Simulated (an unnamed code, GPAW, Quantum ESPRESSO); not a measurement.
# Photoemission of a AlN sheet with a substitutional Si in every 18 sites, part 2 of 7

What would XPS and angle-resolved spectra of a AlN sheet with a substitutional Si in every 18 sites look like?

unnamed code, Quantum ESPRESSO 7.5 and GPAW 26.7.0; DFT, LDA, plane-wave PAW, default files, scalar-relativistic (the session's first sound run).

So far, upper vacuum level less the lowest empty level (Kohn–Sham affinity) (eV): step 2 (the plain sheet) 2.71.

## (3) Relaxation

System of this step: Al9SiN8. The cell holds 18 atoms: 1 Si, 9 Al and 8 N. Cell: a = 9.378 Å, b = 9.378 Å, c = 14.610 Å, α = 90.0°, β = 90.0°, γ = 120.0°. It derives from AlN. How the cell was made: modified sheet; atom substituted; group: Si. Vacuum lies along c.

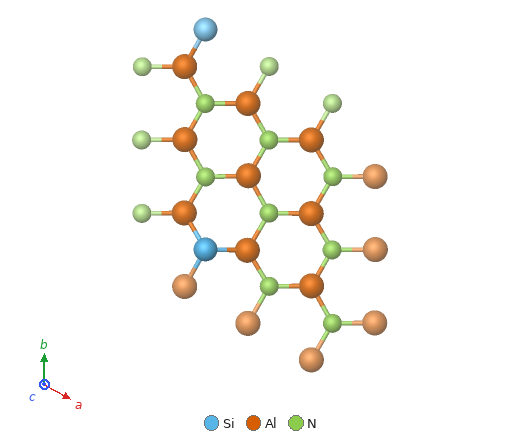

The cell of this step (silicon blue, aluminium orange, nitrogen green). Some periodic images of atoms are drawn too.

Levels and vacuum steps follow bond lengths, so the atoms are relaxed first. A dipole correction cancels the field between unlike faces.

Contents of input.yaml:

```yaml
crystal:
  lattice:
    - [9.378, 0.0, 0.0]
    - [-4.689, 8.1215862367, 0.0]
    - [0.0, 0.0, 14.6099874156]
  atoms:
    - { symbol: Si, position: [0.221505342, 0.112528828, 0.5208757], spin: 0.3 }
    - { symbol: Al, position: [0.776669076, 0.55274329, 0.483416194] }
    - { symbol: "N", position: [0.887841883, 0.109726395, 0.482941245] }
    - { symbol: Al, position: [0.441188047, 0.21846824, 0.482458484], spin: 0.3 }
    - { symbol: Al, position: [0.444281637, 0.88767466, 0.48244005] }
    - { symbol: "N", position: [0.555015539, 0.444496397, 0.482090994] }
    - { symbol: Al, position: [0.446697538, 0.560214117, 0.481858683] }
    - { symbol: Al, position: [0.777271746, 0.888177611, 0.481842902] }
    - { symbol: "N", position: [0.219920624, 0.775074031, 0.481578457] }
    - { symbol: "N", position: [0.556060674, 0.112052023, 0.481104149] }
    - { symbol: "N", position: [0.88600497, 0.442446806, 0.480696351] }
    - { symbol: Al, position: [0.112031395, 0.889352344, 0.48060553], spin: 0.3 }
    - { symbol: Al, position: [0.778417767, 0.225121808, 0.480601413] }
    - { symbol: Al, position: [0.113216482, 0.557667433, 0.480545716] }
    - { symbol: "N", position: [0.889680999, 0.777282619, 0.48002693] }
    - { symbol: "N", position: [0.554558916, 0.77637033, 0.480014616] }
    - { symbol: Al, position: [0.110051246, 0.222670749, 0.479309848], spin: 0.3 }
    - { symbol: "N", position: [0.222130116, 0.442516016, 0.4791243] }
magnetization:
  spin_polarized: true
kpoints:
  mp_grid: { grid: [3, 3, 1] }
scf:
  occupations: { method: fermi_dirac, width: 0.03 }
  n_extra_bands: 14
hamiltonian:
  xc: lda
  pseudopotentials: { kind: paw }
output:
  forces: true
  write_potential: true
  volumetric_format: []
efield:
  axis: 3
  dipole_correction: true
relax:
  f_tol: 0.03
  max_steps: 45
```

Started as:

```console
> dft run input.yaml --threads 8 --pin off --max-ram 22528MiB --backend cpu --events-out ev --progress --plain --runs-dir out
```

Numbers of over 12 decimals in the logs are rounded to 6 here.

Log:

```text
Warning: the band count 50 (scf.n_extra_bands) hosts the net moment |M| = 1.2000 μB (N_el = 71) but caps the reachable moment at 2·n_bands − N_el = 29.0000 μB, below the 55 bands that the automatic rule leaves for it — a moment growing past the seed, or the majority channel's smearing tail, pins there with fewer empty majority states than that count leaves; raise or omit scf.n_extra_bands unless the cap is intended
[...]
Crystal: 18 atoms, lattice volume = 1112.759 Å³
Basis set: ecut = 420 eV, 21721 PW (Γ)
Bands: 50, of which v1, the nominal top of the filled ones, is band 36 counted from 1 (35 counted from 0)
Symmetry: 1 space group operations
k-points: 5 of 9 (time reversal used)
[...]
Starting moments: Σ|m| = 1.2 μB on 4 of 18 sites
[...]
SCF iter   1: F=—  HF=-8253.828118 eV  |F-HF|=—  |Δ(HF+E_count)|=         —  Δρ=4.09e-2 (↑4.06e-2 ↓4.09e-2)  dr2=1.05e2  dr2_m=5.81e-2  M=0.980 μB ∫|m|=1.007 μB  β_m=0.30  ethr=3.10e-3  p=0.000 e·Å  D=1.13e-8 V/Å  ΔV_dip=-0.00 eV  dr2_dipole=3.17e-4  V_vac-E_F(+/−)=9.39/9.39 eV  ⟨swp⟩=9.1  Hψ=2771  notcnv=0
efield: sawtooth ramp at fractional position 0.9500 (placed from the atoms, in the widest stretch of the axis that holds none; the zero of the levels goes with the place), width 0.1000; the density the first Hamiltonian is built on has a dipole p = 0.000 e·Å; the dipole correction subtracts the counter field D = 1.13e-8 V/Å, which shifts the + side's vacuum level by -0.00 eV against the − side's; the planar-averaged density in the ramp window peaks in size at 1.7e-7 e/Å³
[...]
spin=Collinear: Resta preconditioning applied to the charge; magnetization (m = ρ↑ − ρ↓) channel mixes plain (no charge-response kernel on spin).
SCF iter   2: F=—  HF=-8225.000877 eV  |F-HF|=—  |Δ(HF+E_count)|=    2.88e1  Δρ=1.29e-2 (↑1.26e-2 ↓1.29e-2)  dr2=1.11e1  dr2_m=2.41e-2  M=0.968 μB ∫|m|=0.982 μB  β_m=0.30  ethr=3.10e-3  p=-0.013 e·Å  D=-2.06e-3 V/Å  ΔV_dip=0.03 eV  dr2_dipole=3.53e-3  V_vac-E_F(+/−)=7.81/7.78 eV  ⟨swp⟩=4.0  Hψ=1357  notcnv=0  defer=91  κ⁻¹=1.0e0(r=1)
[...]
SCF iter   6: F=—  HF=-8220.679371 eV  |F-HF|=—  |Δ(HF+E_count)|=   9.99e-3  Δρ=6.66e-4 (↑5.46e-4 ↓6.66e-4)  dr2=9.60e-3  dr2_m=2.00e-3  M=0.990 μB ∫|m|=0.995 μB  β_m=1.20  ethr=8.62e-5  p=-0.069 e·Å  D=-1.13e-2 V/Å  ΔV_dip=0.16 eV  dr2_dipole=1.55e-5  V_vac-E_F(+/−)=5.34/5.18 eV  ⟨swp⟩=3.6  Hψ=832  notcnv=0  defer=93
[...]
spin-set hold released at iteration 6 (site moments contracting): the magnetisation degrees of freedom join the quasi-Newton model from the next iteration; the mixer history was flushed
SCF iter   7: F=—  HF=-8220.681104 eV  |F-HF|=—  |Δ(HF+E_count)|=   1.73e-3  Δρ=2.94e-4 (↑2.79e-4 ↓2.94e-4)  dr2=3.41e-3  dr2_m=9.64e-5  M=0.994 μB ∫|m|=1.012 μB  β_m=1.20  ethr=1.35e-5  p=-0.072 e·Å  D=-1.18e-2 V/Å  ΔV_dip=0.17 eV  dr2_dipole=2.98e-8  V_vac-E_F(+/−)=5.32/5.15 eV  ⟨swp⟩=2.0  Hψ=704  notcnv=0  defer=91  κ⁻¹=1.0e0(r=1)
density mixer auto → broyden: no gap read (density of states about μ 0.62 of a free-electron gas's, 98 screened modes)
SCF iter   8: F=—  HF=-8220.681585 eV  |F-HF|=—  |Δ(HF+E_count)|=   4.81e-4  Δρ=1.85e-4 (↑1.81e-4 ↓1.85e-4)  dr2=1.38e-3  dr2_m=1.31e-5  M=0.995 μB ∫|m|=1.015 μB  β_m=1.20  ethr=4.80e-6  p=-0.073 e·Å  D=-1.18e-2 V/Å  ΔV_dip=0.17 eV  dr2_dipole=2.69e-7  V_vac-E_F(+/−)=5.30/5.12 eV  ⟨swp⟩=2.0  Hψ=534  notcnv=0  defer=91  κ⁻¹=1.6e-1(r=2)
[...]
SCF iter  14: F=-8220.682025 eV  HF=-8220.682025 eV  |F-HF|=7.16e-8  |Δ(HF+E_count)|=   9.74e-8  Δρ=2.67e-6 (↑2.25e-6 ↓2.67e-6)  dr2=1.56e-7  dr2_m=1.47e-8  M=0.995 μB ∫|m|=1.016 μB  ethr=1.20e-9  p=-0.072 e·Å  D=-1.17e-2 V/Å  ΔV_dip=0.17 eV  dr2_dipole=2.51e-12  V_vac-E_F(+/−)=5.26/5.09 eV  ⟨swp⟩=7.0  Hψ=3375  notcnv=0
SCF 1 converged in 14 iterations: F = -8220.682025 eV  dr2 = 1.56e-7
[...]
relax step   1: F+E_penalty+E_count = -8220.68202527 eV  Δ(F+E_penalty+E_count) = +0.000e0 eV  max|allowed force component| = 9.464e0 eV/Å  Δτ_max = 0.0000 Å  (14 SCF iters, dr2 threshold 2.25e-5 eV, accepted)
[...]
Starting moments: Σ|m| = 1.2 μB on 4 of 18 sites; this step starts from the density that it was given
[...]
iter 1 solved again at ethr=1.25e-3 eV; its pass at ethr=3.10e-3 eV (dr2=8.87e-1 eV) is discarded
SCF iter   1: F=—  HF=-8225.057357 eV  |F-HF|=—  |Δ(HF+E_count)|=         —  Δρ=3.93e-3 (↑3.21e-3 ↓3.93e-3)  dr2=8.89e-1  dr2_m=8.59e-3  M=0.998 μB ∫|m|=1.028 μB  β_m=1.20  ethr=1.25e-3  p=-0.072 e·Å  D=-1.17e-2 V/Å  ΔV_dip=0.17 eV  dr2_dipole=4.59e-3  V_vac-E_F(+/−)=4.70/4.53 eV  ⟨swp⟩=1.0  Hψ=2839  notcnv=0  defer=55
efield: sawtooth ramp at fractional position 0.9500 (handed on by an earlier solve), width 0.1000; the density the first Hamiltonian is built on has a dipole p = -0.072 e·Å; the dipole correction subtracts the counter field D = -1.17e-2 V/Å, which shifts the + side's vacuum level by +0.17 eV against the − side's; the planar-averaged density in the ramp window peaks in size at 4.7e-7 e/Å³
[...]
spin=Collinear: LDOS preconditioning applied to the charge; magnetization (m = ρ↑ − ρ↓) channel mixes plain (no charge-response kernel on spin).
SCF iter   2: F=—  HF=-8224.909584 eV  |F-HF|=—  |Δ(HF+E_count)|=   1.48e-1  Δρ=2.29e-3 (↑2.15e-3 ↓2.29e-3)  dr2=3.87e-1  dr2_m=9.33e-4  M=1.000 μB ∫|m|=1.022 μB  β_m=1.20  ethr=1.25e-3  p=-0.086 e·Å  D=-1.40e-2 V/Å  ΔV_dip=0.21 eV  dr2_dipole=8.67e-4  V_vac-E_F(+/−)=4.67/4.47 eV  ⟨swp⟩=1.6  Hψ=435  notcnv=0  defer=55  κ⁻¹=1.0e0(r=1)
[...]
density mixer auto → broyden: gapped, with many states about μ (density of states about μ 0.43 of a free-electron gas's, 98 screened modes)
SCF iter   3: F=—  HF=-8224.808083 eV  |F-HF|=—  |Δ(HF+E_count)|=   1.02e-1  Δρ=9.18e-4 (↑9.18e-4 ↓7.51e-4)  dr2=2.24e-2  dr2_m=1.05e-3  M=0.999 μB ∫|m|=1.020 μB  β_m=1.20  ethr=5.45e-4  p=-0.092 e·Å  D=-1.49e-2 V/Å  ΔV_dip=0.22 eV  dr2_dipole=4.43e-6  V_vac-E_F(+/−)=4.76/4.55 eV  ⟨swp⟩=3.0  Hψ=860  notcnv=0  defer=69  κ⁻¹=6.9e-2(r=2)
[...]
SCF iter  10: F=-8224.809612 eV  HF=-8224.809612 eV  |F-HF|=1.88e-7  |Δ(HF+E_count)|=   4.79e-8  Δρ=8.96e-6 (↑5.91e-6 ↓8.96e-6)  dr2=2.63e-6  dr2_m=6.60e-8  M=0.999 μB ∫|m|=1.013 μB  ethr=9.53e-9  p=-0.104 e·Å  D=-1.69e-2 V/Å  ΔV_dip=0.25 eV  dr2_dipole=1.02e-9  V_vac-E_F(+/−)=4.87/4.63 eV  ⟨swp⟩=8.4  Hψ=3511  notcnv=0
SCF 2 converged in 10 iterations: F = -8224.809612 eV  dr2 = 2.63e-6
[...]
relax step   2: F+E_penalty+E_count = -8224.80961177 eV  Δ(F+E_penalty+E_count) = -4.128e0 eV  max|allowed force component| = 3.687e0 eV/Å  Δτ_max = 0.1945 Å  (10 SCF iters, dr2 threshold 1.00e-4 eV, accepted)
[...]
SCF iter   2: F=—  HF=-8225.850964 eV  |F-HF|=—  |Δ(HF+E_count)|=   8.21e-2  Δρ=1.52e-3 (↑1.48e-3 ↓1.52e-3)  dr2=1.99e-1  dr2_m=3.02e-4  M=1.000 μB ∫|m|=1.017 μB  β_m=0.46  ethr=6.58e-4  p=-0.083 e·Å  D=-1.36e-2 V/Å  ΔV_dip=0.20 eV  dr2_dipole=1.86e-3  V_vac-E_F(+/−)=4.66/4.46 eV  ⟨swp⟩=2.0  Hψ=578  notcnv=0  defer=75
density mixer auto → msr1: a metal under ldos (density of states about μ 0.44 of a free-electron gas's, 98 screened modes)
SCF iter   3: F=—  HF=-8225.791293 eV  |F-HF|=—  |Δ(HF+E_count)|=   5.97e-2  Δρ=8.86e-4 (↑8.86e-4 ↓8.49e-4)  dr2=2.40e-2  dr2_m=3.68e-3  M=1.000 μB ∫|m|=1.017 μB  β_m=0.63  ethr=2.80e-4  p=-0.094 e·Å  D=-1.53e-2 V/Å  ΔV_dip=0.22 eV  dr2_dipole=2.07e-4  V_vac-E_F(+/−)=4.69/4.46 eV  ⟨swp⟩=2.6  Hψ=745  notcnv=0  defer=82
[...]
SCF iter   8: F=-8225.798136 eV  HF=-8225.798147 eV  |F-HF|=1.09e-5  |Δ(HF+E_count)|=   3.93e-5  Δρ=1.51e-5 (↑1.24e-5 ↓1.51e-5)  dr2=2.35e-5  dr2_m=1.82e-7  M=0.999 μB ∫|m|=1.014 μB  ethr=9.94e-8  p=-0.101 e·Å  D=-1.65e-2 V/Å  ΔV_dip=0.24 eV  dr2_dipole=7.51e-7  V_vac-E_F(+/−)=4.76/4.52 eV  ⟨swp⟩=11.5  Hψ=4095  notcnv=0
SCF 3 converged in 8 iterations: F = -8225.798136 eV  dr2 = 2.35e-5
relax step   3: F+E_penalty+E_count = -8225.79813638 eV  Δ(F+E_penalty+E_count) = -9.885e-1 eV  max|allowed force component| = 1.834e0 eV/Å  Δτ_max = 0.1946 Å  (8 SCF iters, dr2 threshold 1.00e-4 eV, accepted)
[...]
relax step   4: F+E_penalty+E_count = -8226.28946265 eV  Δ(F+E_penalty+E_count) = -4.913e-1 eV  max|allowed force component| = 1.822e0 eV/Å  Δτ_max = 0.2000 Å  (7 SCF iters, dr2 threshold 1.00e-4 eV, accepted)
[...]
relax step   5: F+E_penalty+E_count = -8226.58994008 eV  Δ(F+E_penalty+E_count) = -3.005e-1 eV  max|allowed force component| = 7.148e-1 eV/Å  Δτ_max = 0.1947 Å  (7 SCF iters, dr2 threshold 1.00e-4 eV, accepted)
[...]
relax step   6: F+E_penalty+E_count = -8226.70814639 eV  Δ(F+E_penalty+E_count) = -1.182e-1 eV  max|allowed force component| = 8.016e-2 eV/Å  Δτ_max = 0.2000 Å  (8 SCF iters, dr2 threshold 7.86e-5 eV, accepted)
[...]
relax step   7: F+E_penalty+E_count = -8226.71246656 eV  Δ(F+E_penalty+E_count) = -4.320e-3 eV  max|allowed force component| = 3.794e-2 eV/Å  Δτ_max = 0.0316 Å  (10 SCF iters, accepted)
SCF iter   1: F=—  HF=-8226.713084 eV  |F-HF|=—  |Δ(HF+E_count)|=         —  Δρ=1.06e-4 (↑1.02e-4 ↓1.06e-4)  dr2=6.24e-4  dr2_m=4.59e-6  M=1.000 μB ∫|m|=1.058 μB  β_m=1.20  ethr=1.26e-5  p=-0.043 e·Å  D=-7.01e-3 V/Å  ΔV_dip=0.10 eV  dr2_dipole=2.04e-6  V_vac-E_F(+/−)=4.98/4.88 eV  ⟨swp⟩=2.0  Hψ=1072  notcnv=0  defer=88
[...]
SCF iter   9: F=-8226.712922 eV  HF=-8226.712922 eV  |F-HF|=6.73e-11  |Δ(HF+E_count)|=   2.78e-9  Δρ=3.14e-7 (↑2.02e-7 ↓3.14e-7)  dr2=2.24e-9  dr2_m=1.64e-10  M=1.000 μB ∫|m|=1.057 μB  ethr=1.48e-11  p=-0.043 e·Å  D=-7.03e-3 V/Å  ΔV_dip=0.10 eV  dr2_dipole=8.05e-12  V_vac-E_F(+/−)=4.99/4.88 eV  ⟨swp⟩=5.9  Hψ=2817  notcnv=0
SCF 8 converged in 9 iterations: F = -8226.712922 eV  dr2 = 2.24e-9
[...]
relax step   8: F+E_penalty+E_count = -8226.71292192 eV  Δ(F+E_penalty+E_count) = -4.554e-4 eV  max|allowed force component| = 5.382e-3 eV/Å  Δτ_max = 0.0080 Å  (9 SCF iters, accepted)
NSCF: frozen V_eff on 5 k-points
the band table was solved once a step of the walk had ended and its energy, with any forces and stress, was formed, with the checks that follow a solve (3661 applications of the Hamiltonian). They found nothing against the state; the energy, forces and stress were not computed again (output.eigenvalues in the input reference)
[...]
SCF converged after 9 iterations
Stability not checked: this state was not tested for a lower state beside it, because the mixer in use, unlike msr1, does not test its closes by its own steps (another_mixer; see scf.mixing.algorithm and scf.lower_state_search)
Magnetization: 1.0000 μB (36.0000 up, 35.0000 down)
Absolute magnetization: 1.0601 μB (∫|ρ↑−ρ↓|, with the PAW one-centre terms)
[...]
Per-site moments (μB) at R_I (Å): [(0.236248, 0.974801), (0.000709611, 0.737019), (0.013000, 0.737023), (0.00446866, 0.738502), (5.0266815432897024e-5, 0.743734), (0.013097, 0.737052), (4.9616872886162386e-5, 0.743747), (5.055640154492746e-5, 0.743713), (0.012954, 0.737037), (0.013059, 0.737023), (0.00058216, 0.744288), (0.004338, 0.738579), (0.000709988, 0.737023), (0.000709445, 0.737037), (0.012927, 0.737019), (0.0009456, 0.744469), (0.00442111, 0.738517), (0.013062, 0.737068)]
Free energy (F): -8226.712922 eV
[...]
Internal energy: -8226.712038 eV  (E = F + TS)
E sigma→0 (E₀):  -8226.712480 eV
Entropy (-TS):   -0.000883 eV (-0.049 meV/atom)
Fermi energy:    -2.665396 eV
Dipole field:    D = -0.007036 V/Å  (p = -0.043271 e·Å, saw-weighted, corrected)
Work function:   Φ+ = 4.9867 eV   Φ− = 4.8840 eV
Levels:          The Fermi level and band energies are counted from a zero that moves with the ramp; work functions are not
[...]
--- Forces (eV/Å), atoms counted from 1 ---
  atom   1  Si    -0.00119450    -0.00114137    -0.00017283
  atom   2  Al    -0.00018434     0.00132009    -0.00184561
  atom   3  N     -0.00206631     0.00188977     0.00007512
  atom   4  Al    -0.00066693     0.00020364    -0.00098522
  atom   5  Al     0.00066948    -0.00010908     0.00100438
  atom   6  N      0.00214426     0.00156729     0.00043670
  atom   7  Al    -0.00057939     0.00057877     0.00156917
  atom   8  Al    -0.00099566     0.00034667     0.00027303
  atom   9  N      0.00004802    -0.00099547    -0.00047648
  atom  10  N      0.00229833     0.00077368    -0.00012422
  atom  11  N     -0.00010028     0.00025261     0.00166453
  atom  12  Al     0.00155682    -0.00538129     0.00314142
  atom  13  Al     0.00059308    -0.00197595    -0.00158976
  atom  14  Al     0.00096821     0.00074294    -0.00288730
  atom  15  N      0.00019640    -0.00102241     0.00011650
  atom  16  N     -0.00094165    -0.00091676    -0.00025574
  atom  17  Al     0.00012040     0.00211556     0.00062176
  atom  18  N     -0.00185988     0.00176119     0.00025029
  max |Σ_I F_I| component: 8.16e-4 eV/Å
--- Band table (eV; the first three rows and the last of 10) ---
  k-point 0 ↑: bands = [... 32 lower, -3.5407, -3.3048, -2.9781, -2.9745, -0.5245, 0.9094, 1.1577, 1.1598, ... 10 higher]
  k-point 1 ↑: bands = [... 32 lower, -3.7117, -3.2916, -3.1047, -3.0438, -0.0656, 0.7701, 0.9809, 1.2335, ... 10 higher]
  k-point 2 ↑: bands = [... 32 lower, -3.7116, -3.2935, -3.1058, -3.0407, -0.0652, 0.7708, 0.9803, 1.2274, ... 10 higher]
  k-point 4 ↓: bands = [... 32 lower, -3.6855, -3.0715, -2.8743, -2.4223, -0.0416, 0.7960, 1.2369, 1.3297, ... 10 higher]
--- Relaxed structure (8 steps of the walk, 8 accepted, 0 SCFs on fresh bases) ---
  F+E_penalty+E_count = -8226.71292192 eV   max|allowed force component| = 5.382e-3 eV/Å
  atoms:
    - { symbol: Si, position: [0.221853, 0.110869, 0.588558] }
    - { symbol: Al, position: [0.777411, 0.555205, 0.464587] }
    - { symbol: N, position: [0.885298, 0.110482, 0.473484] }
    - { symbol: Al, position: [0.471912, 0.235845, 0.505852] }
    - { symbol: Al, position: [0.444023, 0.888548, 0.475250] }
    - { symbol: N, position: [0.558004, 0.447276, 0.473531] }
    - { symbol: Al, position: [0.444017, 0.555243, 0.475260] }
    - { symbol: Al, position: [0.777306, 0.888534, 0.475216] }
    - { symbol: N, position: [0.222073, 0.774625, 0.473429] }
    - { symbol: N, position: [0.558004, 0.110504, 0.473556] }
    - { symbol: N, position: [0.888458, 0.444119, 0.462236] }
    - { symbol: Al, position: [0.096905, 0.861054, 0.505524] }
    - { symbol: Al, position: [0.777402, 0.221995, 0.464615] }
    - { symbol: Al, position: [0.110594, 0.555207, 0.464610] }
    - { symbol: N, position: [0.885337, 0.774621, 0.473383] }
    - { symbol: N, position: [0.555116, 0.777443, 0.473209] }
    - { symbol: Al, position: [0.096769, 0.235758, 0.505733] }
    - { symbol: N, position: [0.222060, 0.447255, 0.473497] }
```

Wall time 71 s (8 threads of Arm Neoverse V2, shared host); peak memory 2.3 GiB.

Relaxation path:

| step | energy less that of the first step (eV) | largest force component (eV/Å) |
| --- | --- | --- |
| 1 | 0.0000 | 9.4636 |
| 2 | -4.1276 | 3.6867 |
| 3 | -5.1161 | 1.8336 |
| 4 | -5.6074 | 1.8223 |
| 5 | -5.9079 | 0.7148 |
| 6 | -6.0261 | 0.0802 |
| 7 | -6.0304 | 0.0379 |
| 8 | -6.0309 | 0.0054 |

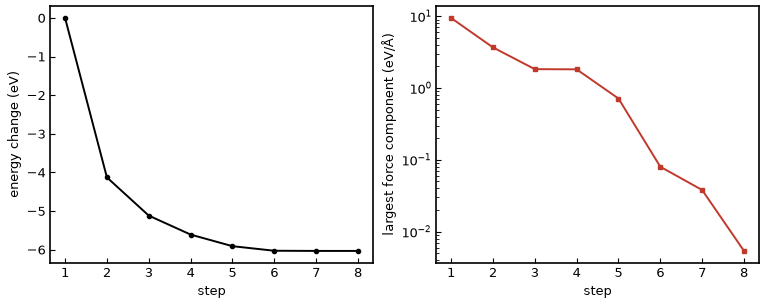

Energy and largest force along the relaxation.

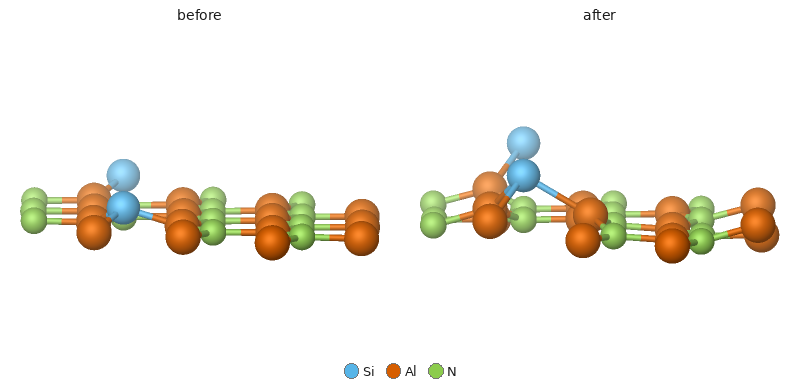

The structure before and after the relaxation, drawn at the same scale.

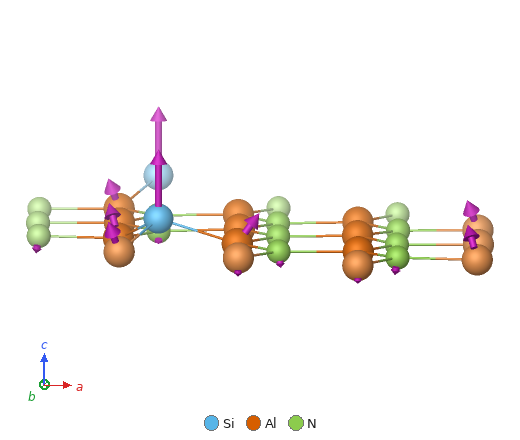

Displacements in the relaxation, exaggerated; the longest in the cell stands for 0.99 Å. Some periodic images of atoms are drawn too.

The atoms that moved most (Å):

| atom | dx | dy | dz | length |
| --- | --- | --- | --- | --- |
| Si1 | 0.011 | -0.013 | 0.989 | 0.989 |
| Al17 | -0.186 | 0.106 | 0.386 | 0.441 |
| Al12 | -0.009 | -0.230 | 0.364 | 0.431 |
| Al4 | 0.207 | 0.141 | 0.342 | 0.424 |
| Al2 | -0.005 | 0.020 | -0.275 | 0.276 |
| N11 | 0.015 | 0.014 | -0.270 | 0.270 |
| Al13 | 0.005 | -0.025 | -0.234 | 0.235 |
| Al14 | -0.013 | -0.020 | -0.233 | 0.234 |

Final coordinates:

```cif
data_structure
_symmetry_space_group_name_H-M 'P 1'
_symmetry_Int_Tables_number 1
_cell_length_a 9.3780
_cell_length_b 9.3780
_cell_length_c 14.6100
_cell_angle_alpha 90.000
_cell_angle_beta 90.000
_cell_angle_gamma 120.000
_cell_volume 1112.76
loop_
_atom_site_label
_atom_site_type_symbol
_atom_site_fract_x
_atom_site_fract_y
_atom_site_fract_z
_atom_site_occupancy
Si1 Si 0.22185 0.11087 0.58856 1
Al2 Al 0.77741 0.55521 0.46459 1
N3 N 0.88530 0.11048 0.47348 1
Al4 Al 0.47191 0.23584 0.50585 1
Al5 Al 0.44402 0.88855 0.47525 1
N6 N 0.55800 0.44728 0.47353 1
Al7 Al 0.44402 0.55524 0.47526 1
Al8 Al 0.77731 0.88853 0.47522 1
N9 N 0.22207 0.77463 0.47343 1
N10 N 0.55800 0.11050 0.47356 1
N11 N 0.88846 0.44412 0.46224 1
Al12 Al 0.09690 0.86105 0.50552 1
Al13 Al 0.77740 0.22199 0.46462 1
Al14 Al 0.11059 0.55521 0.46461 1
N15 N 0.88534 0.77462 0.47338 1
N16 N 0.55512 0.77744 0.47321 1
Al17 Al 0.09677 0.23576 0.50573 1
N18 N 0.22206 0.44725 0.47350 1
```

This step gave:

- free energy: -8226.7129 eV
- energy at zero smearing: -8226.7125 eV
- smearing term TS: 8.83e-4 eV
- Fermi energy: -2.665 eV
- gap by band count: 0.2559 eV
- magnetization: 1.0000 μB
- absolute magnetization: 1.060 μB
- symmetry operations: 1

The relaxation ends 335 meV an atom lower, with a largest force component of 0.0054 eV/Å.

[end of part 2 of 7]

[Logs are printed without paths, hosts, clocks, repeated set-up lines and the standing remarks that a program may print on its own settings, such as how far it seeks lower states.]

[Hosts, paths, dates, database ids (printed as entryN), source tags and the programs' standing remarks are cut or masked in the printed files.]

[Maps of the electrostatic potential energy from the unnamed code leave out the sawtooth potential of an applied field or a dipole correction, so their vacuum need not be flat; work functions include it.]
